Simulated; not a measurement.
Consider MoSe.

The calculation's input:

```
crystal:
  lattice:
    - [0.0, 2.5400521065, 2.5400521065]
    - [5.0801042131, 2.5400521065, 2.5400521065]
    - [5.0801042131, 5.0801042131, 0.0]
  atoms:
    - { symbol: Mo, position: [1.0, 0.0, 0.0], spin: 2.0 }
    - { symbol: Se, position: [0.5, 0.5, 0.0] }
    - { symbol: Mo, position: [1.0, 0.0, 0.5], spin: -2.0 }
    - { symbol: Se, position: [0.5, 0.5, 0.5] }
basis:
  ecutwfc: 420
kpoints:
  mp_grid: { grid: [14, 14, 7] }
hamiltonian:
  xc: pbesol
scf:
  occupations: { method: gaussian, width: 0.1 }
  lower_state_search: "off"
output:
  forces: true
  stress: true
  eigenvalues: true
  populations: true
  write_density: true
  write_potential: true
  elf: true
  volumetric_format: npy
magnetization:
  spin_polarized: true
```

Run with:

```sh
dft run input.yaml --threads 1 --pin off --max-ram 2560MiB --backend cpu --events-out ev --progress --plain --runs-dir out
```

Below, planes, directions and counts refer to the conventional cell (a = 5.08 Å, b = 5.08 Å, c = 5.08 Å, α = 90.00°, β = 90.00°, γ = 90.00°).

Space group Fm-3m (the run itself found P4/mmm); started from the rock salt prototype, which need not be the ambient phase; computed pressure about 7 GPa in this cell; the program warned that a starting moment wasn't kept; spin-polarised, but the moments vanished.

These are results of DFT PBEsol, scalar-relativistic, plane waves, PAW, not measurements.

Predict the valence pseudo-density and electron localisation function between the atoms.

Answer. Mo–Se (2.54 Å): ρ at the midpoint is about 0.46 e/Å³; the ELF is about 0.35 at the midpoint.

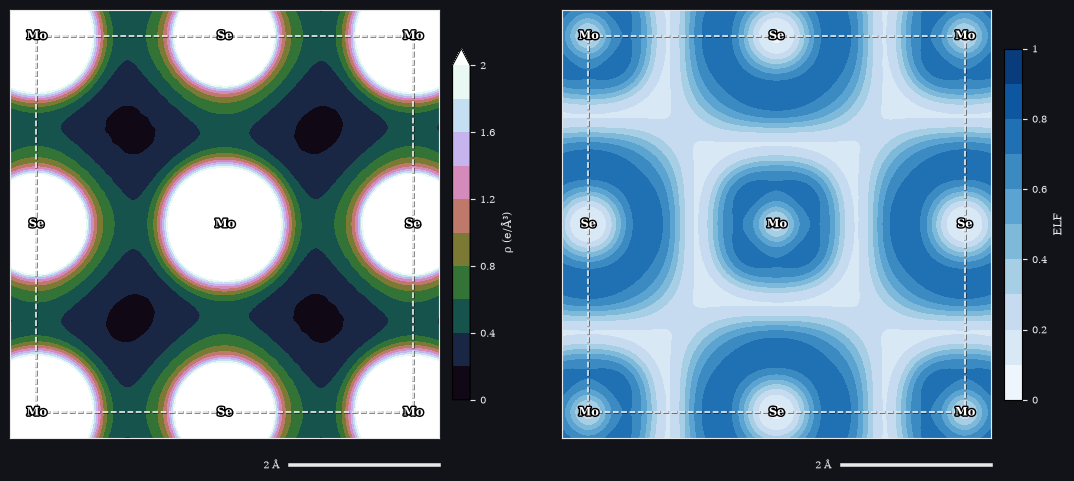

Computed valence pseudo-density and electron localisation function on the (001) plane of the conventional cell, in this order. 

Core electrons are frozen (PAW), and the valence fields are smoothed inside the atomic spheres.

Timing: the PBEsol single point behind this (4 atoms in its input) took 1.8 min of wall time on one thread of Intel Xeon at 2.5 GHz (Skylake/Cascade Lake), with a peak memory of 0.71 GiB. The host was shared, so the time is rough. The program was a development build.
